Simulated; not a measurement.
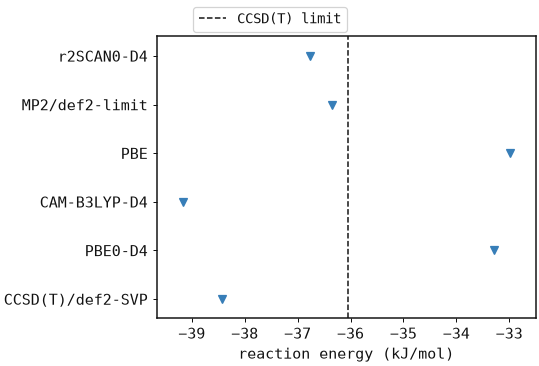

Electronic reaction energy of CH₄OSSi (S[SiH]1CO1) + HCl (Cl) → CH₃ClOSi (Cl[SiH]1CO1) + H₂S (S) (SMILES in brackets) at several levels (functionals in def2-TZVPP unless a basis is named), isolated molecules at PBE0-D4 triple-zeta geometries, minima by their frequencies, no zero-point or thermal terms. The line is frozen-core CCSD(T) at the basis limit (MP2 extrapolated from triple and quadruple zeta, plus CCSD(T) less MP2 in a smaller set). No dispersion term is added to PBE. The distance of CCSD(T)/def2-SVP to the limit includes basis error.

Question: Which level comes closest to the line (CCSD(T) limit), and which misses most?

Answer: Closest MP2/def2-limit (−36.3 kJ/mol), against −36.0 kJ/mol; farthest CAM-B3LYP-D4 (−39.2 kJ/mol).

Question: Give the values.

Answer:
| level | kJ/mol | less CCSD(T) limit |
| --- | --- | --- |
| r2SCAN0-D4 | −36.8 | −0.7 |
| MP2/def2-limit | −36.3 | −0.3 |
| PBE | −33.0 | 3.1 |
| CAM-B3LYP-D4 | −39.2 | −3.1 |
| PBE0-D4 | −33.3 | 2.8 |
| CCSD(T)/def2-SVP | −38.4 | −2.4 |
| CCSD(T) limit | −36.0 | 0.0 |
